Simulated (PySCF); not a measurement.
# C4H8FNSi2: what the fields show

```yaml
atoms:
  - { symbol: C, position_ang: [2.8647, -1.0585, -0.6025] }
  - { symbol: N, position_ang: [1.6943, -0.6159, -0.6494] }
  - { symbol: Si, position_ang: [0.8114, 0.5247, 0.2739] }
  - { symbol: Si, position_ang: [-0.3930, 1.9549, -1.1219] }
  - { symbol: C, position_ang: [-1.6424, 0.7381, -0.3739] }
  - { symbol: F, position_ang: [-2.9873, 0.6781, -0.5720] }
  - { symbol: C, position_ang: [-0.9774, -0.1076, 0.4237] }
  - { symbol: C, position_ang: [-1.5431, -1.2255, 1.2235] }
  - { symbol: H, position_ang: [3.2011, -1.7496, -1.3700] }
  - { symbol: H, position_ang: [3.5980, -0.8024, 0.1660] }
  - { symbol: H, position_ang: [1.3676, 0.9300, 1.5775] }
  - { symbol: H, position_ang: [-0.3471, 1.9446, -2.5849] }
  - { symbol: H, position_ang: [-0.6242, 3.3391, -0.6958] }
  - { symbol: H, position_ang: [-1.3303, -1.0732, 2.2821] }
  - { symbol: H, position_ang: [-2.6212, -1.3027, 1.0875] }
  - { symbol: H, position_ang: [-1.0786, -2.1654, 0.9250] }
```

Geometry: GFN2-xTB.

All numbers below come from PBE0/pcSseg-1, SCF density, gas phase, non-relativistic in PySCF.

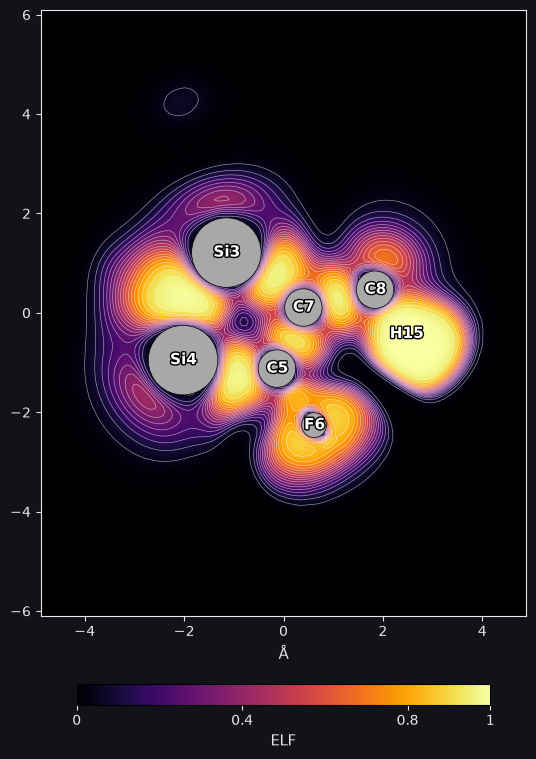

Figure 1. Electron localisation function on the plane of atoms Si4, Si3 and C7. Grey discs cover the atomic cores.

### Interpret the plot.

The section cuts through Si, C, F and H sites. C–C (1.34 Å): the ELF peaks at about 0.90 between the atoms (a short, multiple covalent bond). C–F (1.36 Å): the ELF peaks at about 0.85 between the atoms (a polar covalent bond). C–Si (1.90 Å): the ELF peaks at about 0.95 between the atoms: a shared electron pair. Si–Si (2.33 Å): the ELF peaks at about 0.95 between the atoms, as expected for a covalent bond. C–H (1.09 Å): the ELF climbs to about 1 towards the hydrogen, as it does in any bond to H (an ordinary covalent bond to hydrogen). The ELF also peaks beside F6, away from the bonds: lone-pair regions.

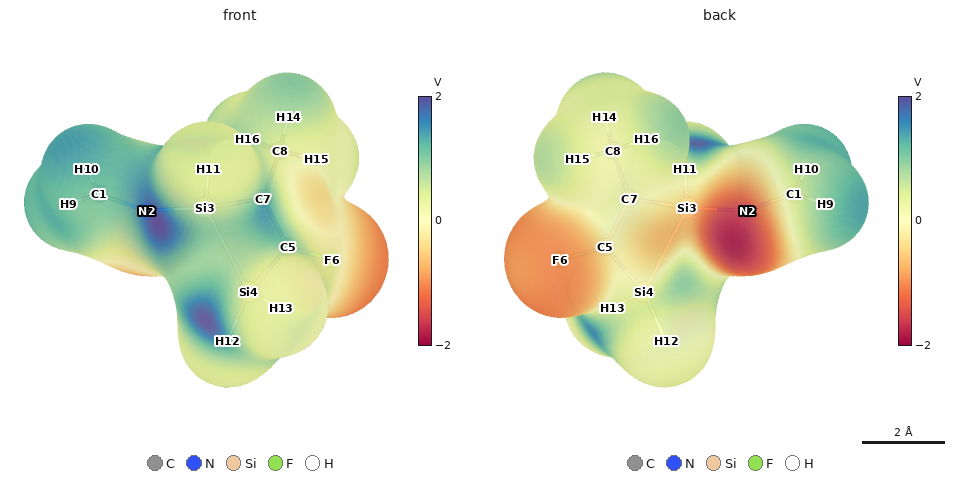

Figure 2. The molecular electrostatic potential painted on the density surface at 0.004 e/bohr³, seen from the front and from behind; the colour scale runs from red (negative) to blue (positive).

### Where is the surface potential most negative and most positive?

The most negative region (about −1.8 V, or −42 kcal/mol for a unit charge) lies over N2, the most positive (about +1.9 V, or +44 kcal/mol for a unit charge) over Si3 and Si4. N2 is a likely acceptor of a hydrogen bond.

### How polar is the molecule by this calculation?

Its dipole moment is 3.28 D.

Cost: the PBE0/pcSseg-1 NMR shielding run behind this (16 atoms in its input) took 39 s of wall time on one thread of Arm Neoverse V2, with a peak memory of 0.84 GiB. The host was shared with other jobs.
